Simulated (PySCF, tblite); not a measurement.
# C₆H₅Cl: changes of charge

Aim: compute the changes of charge of C₆H₅Cl (`Clc1ccccc1`).

Computed with tblite 0.8.0 and PySCF 2.14.0 and routines of our own; the level stands in each step. Atoms count from 0.

## 1. The starting structure

12 atoms, charge 0, multiplicity 1; geometry from: start built from the parent or by distance geometry.

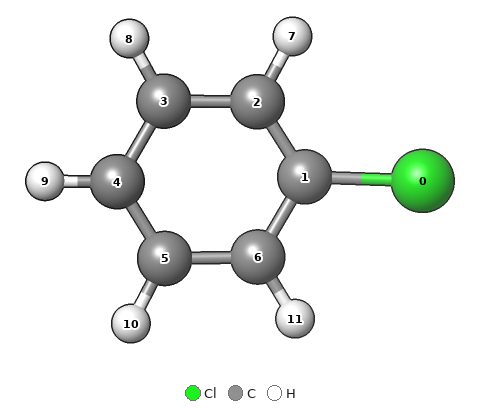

The starting geometry (chlorine green, carbon grey, hydrogen white).

## 2. Relaxing the molecule with GFN2-xTB

Job settings and geometry (Å):

```
{"job": {"kind": "relax", "xc": "GFN2-xTB", "basis": "xTB"}, "charge": 0, "multiplicity": 1}
Cl     3.117500     0.176000    -0.007300
C      1.344400     0.125600    -0.023500
C      0.559000     1.208100     0.015400
C     -0.843600     1.128800    -0.007600
C     -1.468100    -0.120900     0.012000
C     -0.680700    -1.228600    -0.021000
C      0.715200    -1.119300    -0.023900
H      1.022600     2.220100     0.027300
H     -1.423400     2.036000     0.022400
H     -2.551700    -0.182700     0.006700
H     -1.124000    -2.235800    -0.029200
H      1.335100    -2.008800    -0.023200
```

On the command line:

```console
$ OMP_NUM_THREADS=1 python redox_run.py task.json out
```

One launch serves the whole session: the jobs run in the order shown.

What it wrote:

```text
step      E/eV     max force
  0    -542.20519    3.361
  1    -542.29775    1.500
  2    -542.34561    0.582
  3    -542.36265    0.462
  4    -542.37855    0.417
  5    -542.38466    0.213
  6    -542.38645    0.107
  7    -542.38782    0.108
  8    -542.38862    0.108
  9    -542.38900    0.052
 10    -542.38923    0.045
 11    -542.38949    0.058
 12    -542.38972    0.053
 13    -542.38984    0.025
 14    -542.38987    0.011
 15    -542.38988    0.009
```

Along the way:

```tsv
step	energy from step 0 (eV)	largest force (eV/Å)
0	0.0000	3.3614
1	-0.0926	1.5002
2	-0.1404	0.5815
3	-0.1575	0.4620
4	-0.1734	0.4173
5	-0.1795	0.2134
6	-0.1813	0.1070
7	-0.1826	0.1077
8	-0.1834	0.1076
9	-0.1838	0.0518
10	-0.1840	0.0452
11	-0.1843	0.0584
12	-0.1845	0.0533
13	-0.1847	0.0248
14	-0.1847	0.0110
15	-0.1847	0.0094
```

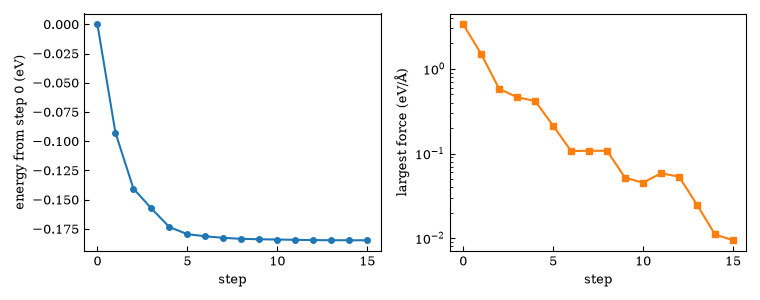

Energy and largest force along the relaxation.

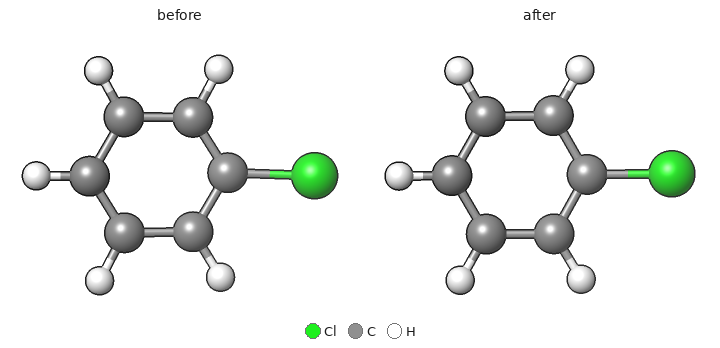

Before and after, at one scale.

Distances of close pairs at the start and the end, largest changes first:

```tsv
bond	before (Å)	after (Å)	change (Å)
C1–C2	1.338	1.386	+0.048
Cl0–C1	1.774	1.731	-0.043
C2–H7	1.113	1.079	-0.034
C4–C5	1.359	1.385	+0.025
C2–C3	1.405	1.384	-0.021
C5–H10	1.100	1.080	-0.021
C5–C6	1.400	1.384	-0.016
C3–C4	1.397	1.385	-0.013
```

The final coordinates are the input of the step that follows.

## 3. Vibrational analysis with GFN2-xTB

Job settings and geometry (Å):

```
{"job": {"kind": "ir", "xc": "GFN2-xTB", "basis": "xTB"}, "charge": 0, "multiplicity": 1}
Cl     3.043086     0.215102    -0.009768
C      1.316616     0.093503    -0.007001
C      0.551152     1.248351     0.008299
C     -0.828959     1.142606     0.011012
C     -1.435420    -0.102067    -0.001406
C     -0.659198    -1.248673    -0.016810
C      0.721901    -1.157661    -0.020705
H      1.031499     2.214233     0.018985
H     -1.431908     2.038115     0.022521
H     -2.512001    -0.178512     0.002313
H     -1.128817    -2.220788    -0.026591
H      1.334448    -2.045579    -0.032904
```

What it wrote:

```text
mode    cm-1     km/mol
  1     177.0      0.00
  2     275.4      0.20
  3     373.0      0.00
  4     389.2      0.69
  5     444.0      2.36
  6     585.6      0.02
  7     648.8      1.30
  8     684.5      5.57
  9     751.4     33.85
 10     871.8      0.00
 11     895.5      0.36
 12     925.0      0.00
 13     929.2      0.00
 14     964.6     16.35
 15    1078.4      0.07
 16    1108.1     19.13
 17    1112.2      3.40
 18    1179.5      0.20
 19    1190.3      1.16
 20    1269.2      1.32
 21    1317.0      0.08
 22    1431.1      0.75
 23    1447.1     21.58
 24    1583.5     34.35
 25    1589.0      1.45
 26    3083.9      1.33
 27    3087.2     22.92
 28    3097.9     60.90
 29    3102.9     20.69
 30    3105.8      0.59
ZPE 231.467  H(298)-E 248.993  G(298)-E 154.546 kJ/mol  S 316.78 J/(mol K)
```

The strongest bands and the atoms that carry them (share of the mass-weighted mode):

```tsv
cm⁻¹	km/mol	atoms
751	33.9	H9 22 %, H8 16 %, H10 16 %, H7 12 %
965	16.4	C6 23 %, C2 23 %, C4 17 %, C1 14 %
1108	19.1	C1 41 %
1447	21.6	C6 15 %, C2 15 %, C1 11 %, C3 11 %
1584	34.4	C5 25 %, C3 23 %, C2 20 %, C6 18 %
3087	22.9	H8 41 %, H10 40 %
3098	60.9	H9 49 %, H7 15 %, H11 15 %
3103	20.7	H11 40 %, H7 40 %
```

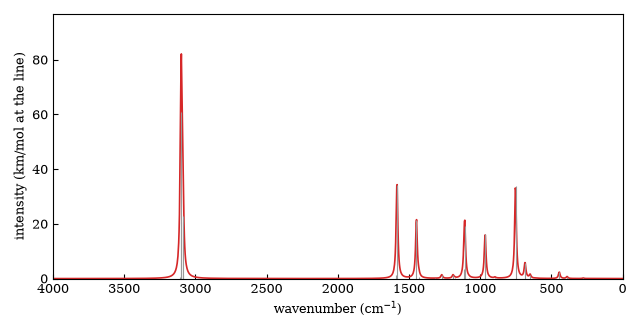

The infrared spectrum from these modes, unscaled. Lines are broadened to a width of 14 cm⁻¹ (Lorentzian).

## 4. Geometry optimisation at PBE0-D3(BJ)/def2-SVP

The job, as its differences from that of step 3:

```diff
@@ -1,2 +1,2 @@
-{"job": {"kind": "ir", "xc": "GFN2-xTB", "basis": "xTB"}, "charge": 0, "multiplicity": 1}
+{"job": {"xc": "PBE0", "basis": "def2-SVP", "d3": "d3bj", "grid": 1, "kind": "geom"}, "charge": 0, "multiplicity": 1}
 Cl     3.043086     0.215102    -0.009768
```

What it wrote:

```text
step   0  E = -691.12065812  max force = 0.009361
step   1  E = -691.12171398  max force = 0.001511
step   2  E = -691.12171960  max force = 0.000125
optimisation converged
```

It took 19 s on 1 thread of Arm Neoverse V1, shared host; peak memory 0.54 GiB.

Step by step:

```tsv
step	energy from step 0 (eV)	largest force component (eV/Å)
0	0.0000	0.4814
1	-0.0287	0.0777
2	-0.0289	0.0064
```

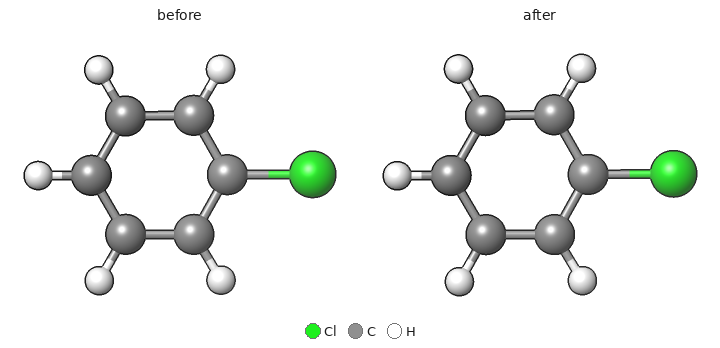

The geometry before (left) and after (right).

Distances of close pairs at the start and the end, largest changes first:

```tsv
bond	before (Å)	after (Å)	change (Å)
C5–H10	1.080	1.093	+0.013
C3–H8	1.080	1.093	+0.013
C4–H9	1.079	1.092	+0.013
C6–H11	1.079	1.091	+0.012
C2–H7	1.079	1.091	+0.012
C3–C4	1.385	1.394	+0.010
C4–C5	1.385	1.394	+0.010
C5–C6	1.384	1.393	+0.009
```

The end geometry stands in the next job.

```tsv
at the end point	value
point group (found at 0.08 Å tolerance)	C2v
rotational constants (GHz, main isotopes)	5.681, 1.575, 1.233
dipole moment (D)	1.57
```

## 5. Harmonic vibrations (C6H5Cl): PBE0-D3(BJ)/def2-SVP

Job settings and geometry (Å):

```
{"job": {"xc": "PBE0", "basis": "def2-SVP", "d3": "d3bj", "grid": 2, "kind": "hessian"}, "charge": 0, "multiplicity": 1}
Cl     3.055733     0.225048    -0.013318
C      1.326936     0.097483    -0.008141
C      0.553775     1.257826     0.008826
C     -0.835308     1.147654     0.012704
C     -1.445108    -0.106176    -0.000189
C     -0.658620    -1.257448    -0.017024
C      0.731696    -1.163425    -0.021101
H      1.043397     2.232866     0.018744
H     -1.444554     2.054423     0.025831
H     -2.534285    -0.186127     0.002843
H     -1.129178    -2.243394    -0.027148
H      1.358178    -2.056707    -0.034123
```

What it wrote:

```text
coarse grid: 11240 points
cycle   1  E = -691.0138648762  dE =  1.054e+00  |g| = 3.132e-01  |ddm| = 4.419e+00
cycle   2  E = -691.0027918089  dE =  1.107e-02  |g| = 3.878e-01  |ddm| = 8.503e-01
cycle   3  E = -691.0396242794  dE = -3.683e-02  |g| = 8.455e-02  |ddm| = 4.604e-01
cycle   4  E = -691.0415343814  dE = -1.910e-03  |g| = 2.822e-02  |ddm| = 1.384e-01
cycle   5  E = -691.0417347331  dE = -2.004e-04  |g| = 9.217e-03  |ddm| = 4.237e-02
cycle   6  E = -691.0417564341  dE = -2.170e-05  |g| = 1.222e-03  |ddm| = 1.270e-02
cycle   7  E = -691.0417567570  dE = -3.229e-07  |g| = 5.215e-04  |ddm| = 2.057e-03
final grid: 105856 points
cycle   8  E = -691.1217521927  dE = -2.088e-05  |g| = 6.196e-03  |ddm| = 2.968e-02
cycle   9  E = -691.1217497975  dE =  2.395e-06  |g| = 6.963e-03  |ddm| = 1.670e-02
cycle  10  E = -691.1217631384  dE = -1.334e-05  |g| = 6.848e-04  |ddm| = 9.616e-03
cycle  11  E = -691.1217632448  dE = -1.064e-07  |g| = 2.083e-04  |ddm| = 1.130e-03
cycle  12  E = -691.1217632548  dE = -9.959e-09  |g| = 7.203e-05  |ddm| = 2.959e-04
cycle  13  E = -691.1217632563  dE = -1.466e-09  |g| = 1.776e-05  |ddm| = 1.115e-04
cycle  14  E = -691.1217632563  dE = -7.628e-11  |g| = 6.822e-06  |ddm| = 2.457e-05
converged SCF energy = -691.1217632563

mode    cm-1
  1     191.9
  2     301.1
  3     421.0
  4     426.7
  5     488.6
  6     624.8
  7     714.5
  8     724.8
  9     764.1
 10     850.5
 11     930.1
 12     997.1
 13    1015.1
 14    1022.2
 15    1055.6
 16    1097.1
 17    1128.1
 18    1168.9
 19    1182.8
 20    1312.1
 21    1391.5
 22    1484.1
 23    1515.7
 24    1669.0
 25    1673.1
 26    3208.9
 27    3217.5
 28    3229.1
 29    3236.9
 30    3239.1
ZPE 240.939  H(298)-E 257.711  G(298)-E 164.539 kJ/mol  S 312.50 J/(mol K)
```

It took 4.9 min on 1 thread of Arm Neoverse V1, shared host; peak memory 1.8 GiB.

Zero-point energy 240.94 kJ/mol (xTB gave 231.47).

## 6. Single point (C₆H₅Cl): wB97X-D3(BJ)/ma-def2-TZVP

Geometry: PBE0-D3(BJ)/def2-SVP.

The job, as its differences from that of step 5:

```diff
@@ -1,2 +1,2 @@
-{"job": {"xc": "PBE0", "basis": "def2-SVP", "d3": "d3bj", "grid": 2, "kind": "hessian"}, "charge": 0, "multiplicity": 1}
+{"job": {"kind": "sp", "xc": "wB97X", "basis": "ma-def2-TZVP", "d3": "d3bj", "grid": 2}, "charge": 0, "multiplicity": 1}
 Cl     3.055733     0.225048    -0.013318
```

What it wrote:

```text
coarse grid: 11240 points
cycle   1  E = -692.0449960373  dE =  1.497e+00  |g| = 3.490e-01  |ddm| = 3.670e+00
cycle   2  E = -692.0627573222  dE = -1.776e-02  |g| = 3.040e-01  |ddm| = 7.877e-01
cycle   3  E = -692.0824837349  dE = -1.973e-02  |g| = 5.408e-02  |ddm| = 3.841e-01
cycle   4  E = -692.0833590801  dE = -8.753e-04  |g| = 2.131e-02  |ddm| = 1.184e-01
cycle   5  E = -692.0834801986  dE = -1.211e-04  |g| = 5.030e-03  |ddm| = 3.788e-02
cycle   6  E = -692.0834884049  dE = -8.206e-06  |g| = 1.728e-03  |ddm| = 1.686e-02
final grid: 105856 points
cycle   7  E = -692.0609234151  dE = -4.759e-05  |g| = 4.560e-03  |ddm| = 1.166e-01
cycle   8  E = -692.0609250572  dE = -1.642e-06  |g| = 2.188e-03  |ddm| = 1.104e-02
cycle   9  E = -692.0609256824  dE = -6.252e-07  |g| = 4.391e-04  |ddm| = 4.100e-03
cycle  10  E = -692.0609257285  dE = -4.616e-08  |g| = 1.975e-04  |ddm| = 7.968e-04
cycle  11  E = -692.0609257393  dE = -1.073e-08  |g| = 4.256e-05  |ddm| = 4.641e-04
cycle  12  E = -692.0609257401  dE = -8.105e-10  |g| = 2.160e-05  |ddm| = 1.139e-04
converged SCF energy = -692.0609257401
```

It took 27 s on 1 thread of Arm Neoverse V1, shared host; peak memory 1.1 GiB.

The fields below are evaluated on a grid from the run's orbitals.

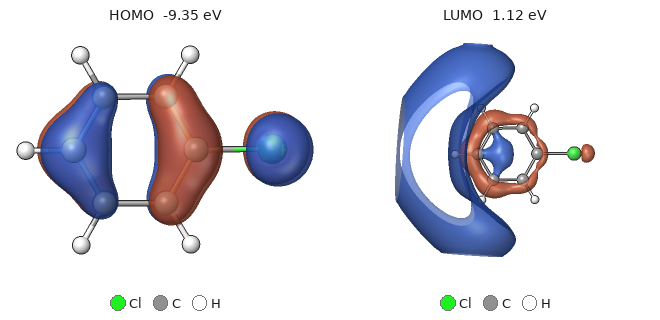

wB97X/ma-def2-TZVP orbitals near the gap, drawn at the value that encloses 70 % of each; the two colours are the two signs. The LUMO is diffuse and is cut off by the edge of the grid.

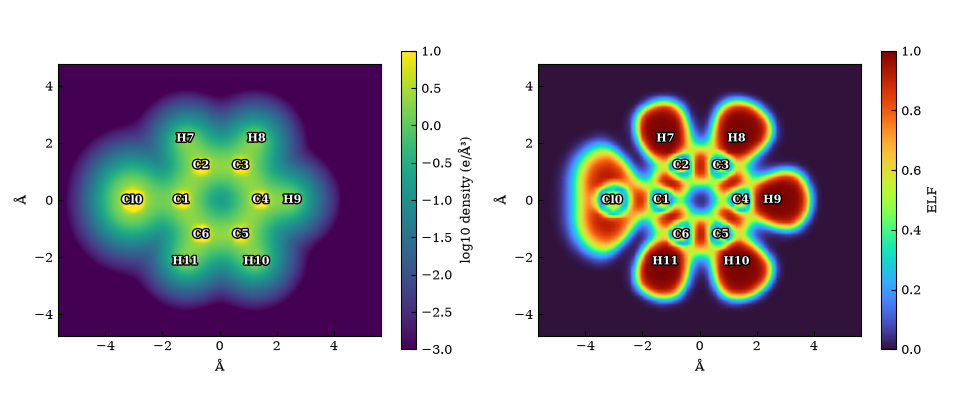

Density (left) and ELF (right) in a plane through or near 12 of the atoms.

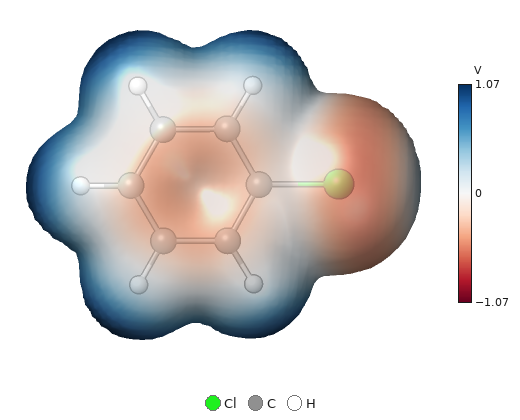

Electrostatic potential on the surface of density 0.002 e/bohr³; red is low, blue high. It runs from -0.55 V near Cl0 to 1.07 V near H8.

## 7. Single point (C₆H₅Cl+ (doublet)): wB97X-D3(BJ)/ma-def2-TZVP

Geometry: PBE0-D3(BJ)/def2-SVP, that of another charge or spin state.

The job, as its differences from that of step 6:

```diff
@@ -1,2 +1,2 @@
-{"job": {"kind": "sp", "xc": "wB97X", "basis": "ma-def2-TZVP", "d3": "d3bj", "grid": 2}, "charge": 0, "multiplicity": 1}
+{"job": {"kind": "sp", "xc": "wB97X", "basis": "ma-def2-TZVP", "d3": "d3bj", "grid": 2}, "charge": 1, "multiplicity": 2}
 Cl     3.055733     0.225048    -0.013318
```

What it wrote:

```text
final grid: 105856 points
cycle   1  E = -691.7239988635  dE = -2.426e-09  |g| = 3.498e-05  |ddm| = 7.211e-05
converged SCF energy = -691.7239988635
```

Wall time 1.7 min (1 thread of Arm Neoverse V1, shared host); peak memory 1.5 GiB.

## 8. Optimising the geometry with GFN2-xTB

This step treats C6H5Cl+ (doublet), labelled `Cl[C]1C=CC=C[CH+]1` (the label fixes atoms and charge, not where charge and spin sit).

Job settings and geometry (Å):

```
{"job": {"kind": "relax", "xc": "GFN2-xTB", "basis": "xTB"}, "charge": 1, "multiplicity": 2}
Cl     3.072000     0.218900    -0.018600
C      1.316200     0.106100    -0.031200
C      0.571200     1.250200     0.012000
C     -0.837800     1.162300    -0.007900
C     -1.448300    -0.110000     0.011100
C     -0.669600    -1.259200    -0.025800
C      0.732100    -1.157600    -0.032100
H      1.054800     2.241900     0.023800
H     -1.435500     2.047600     0.024600
H     -2.543600    -0.188800     0.008100
H     -1.136100    -2.247400    -0.034000
H      1.349700    -2.063400    -0.034200
```

What it wrote:

```text
step      E/eV     max force
  0    -528.48603    2.774
  1    -528.63545    0.780
  2    -528.65551    0.453
  3    -528.66550    0.252
  4    -528.67054    0.187
  5    -528.67254    0.102
  6    -528.67340    0.074
  7    -528.67388    0.053
  8    -528.67415    0.036
  9    -528.67425    0.018
 10    -528.67429    0.014
 11    -528.67430    0.011
 12    -528.67432    0.011
 13    -528.67433    0.009
```

Step by step:

```tsv
step	energy from step 0 (eV)	largest force (eV/Å)
0	0.0000	2.7744
1	-0.1494	0.7802
2	-0.1695	0.4534
3	-0.1795	0.2524
4	-0.1845	0.1866
5	-0.1865	0.1017
6	-0.1874	0.0739
7	-0.1879	0.0525
8	-0.1881	0.0360
9	-0.1882	0.0185
10	-0.1883	0.0144
11	-0.1883	0.0106
12	-0.1883	0.0109
13	-0.1883	0.0092
```

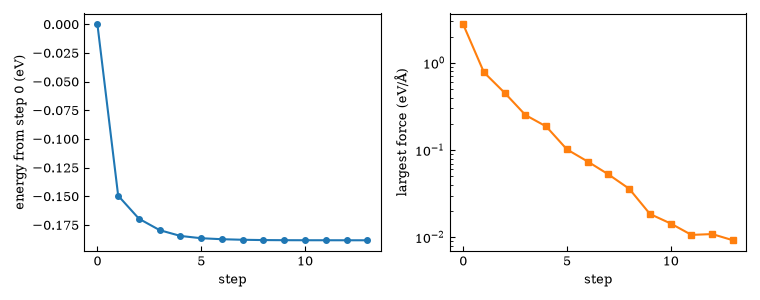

Energy and force, step by step.

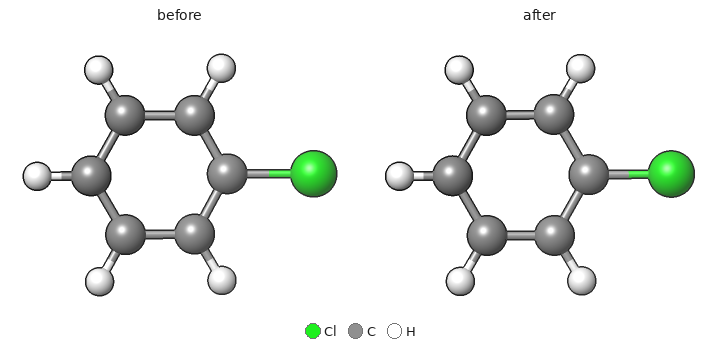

Before and after, at one scale.

Close pairs (by a distance rule), those that changed most:

```tsv
bond	before (Å)	after (Å)	change (Å)
Cl0–C1	1.759	1.680	-0.079
C1–C2	1.366	1.419	+0.053
C2–C3	1.412	1.373	-0.039
C5–C6	1.405	1.373	-0.033
C1–C6	1.392	1.419	+0.027
C2–H7	1.103	1.080	-0.024
C4–H9	1.098	1.081	-0.017
C4–C5	1.389	1.405	+0.017
```

The next job starts from the end point, and lists it.

## 9. Harmonic vibrations with GFN2-xTB

Job settings and geometry (Å):

```
{"job": {"kind": "ir", "xc": "GFN2-xTB", "basis": "xTB"}, "charge": 1, "multiplicity": 2}
Cl     3.015881     0.215064    -0.022630
C      1.339682     0.095641    -0.014306
C      0.547556     1.272913     0.004857
C     -0.821029     1.165204     0.008533
C     -1.428239    -0.102129    -0.003153
C     -0.647078    -1.270193    -0.023222
C      0.722872    -1.182237    -0.028909
H      1.029980     2.238656     0.018275
H     -1.436052     2.053020     0.022700
H     -2.506705    -0.179267     0.008273
H     -1.129586    -2.236442    -0.032877
H      1.337776    -2.069578    -0.041692
```

What it wrote:

```text
mode    cm-1     km/mol
  1     126.8      0.37
  2     266.7      1.28
  3     283.0      0.07
  4     326.9      0.01
  5     398.2      0.93
  6     553.0      0.71
  7     555.8     30.63
  8     694.0      0.98
  9     723.8      0.00
 10     749.0     35.74
 11     895.6      9.07
 12     923.9      0.02
 13     924.8      0.95
 14     956.3      3.77
 15    1031.4     17.43
 16    1066.7      0.92
 17    1098.9     19.68
 18    1144.3      0.28
 19    1179.0      0.63
 20    1223.4      2.73
 21    1304.7      1.97
 22    1363.8     62.41
 23    1367.9     26.11
 24    1439.5     23.44
 25    1561.6     13.25
 26    3082.7      6.56
 27    3092.2      0.67
 28    3094.3     11.18
 29    3101.9     32.68
 30    3103.7      7.10
ZPE 225.099  H(298)-E 243.813  G(298)-E 145.287 kJ/mol  S 330.46 J/(mol K)
```

Which atoms move in the most intense modes:

```tsv
cm⁻¹	km/mol	atoms
556	30.6	C1 38 %, H9 16 %, H11 13 %, H7 13 %
749	35.7	C1 17 %, H9 17 %, C4 14 %, H10 13 %
1031	17.4	C4 20 %, H7 13 %, H11 13 %, H10 11 %
1099	19.7	H9 27 %, H7 18 %, H11 18 %
1364	62.4	C2 12 %, C6 12 %, H10 11 %, H11 11 %
1368	26.1	C4 34 %, C3 25 %, C5 25 %
1440	23.4	C2 17 %, C6 17 %, C4 16 %, C3 15 %
3102	32.7	H7 27 %, H11 22 %, H10 21 %, H8 21 %
```

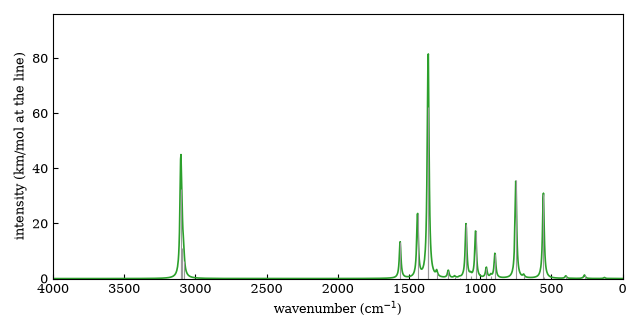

The infrared spectrum from these modes, unscaled. Lines are broadened to a width of 14 cm⁻¹ (Lorentzian).

(Part 1 of 3 ends here.)
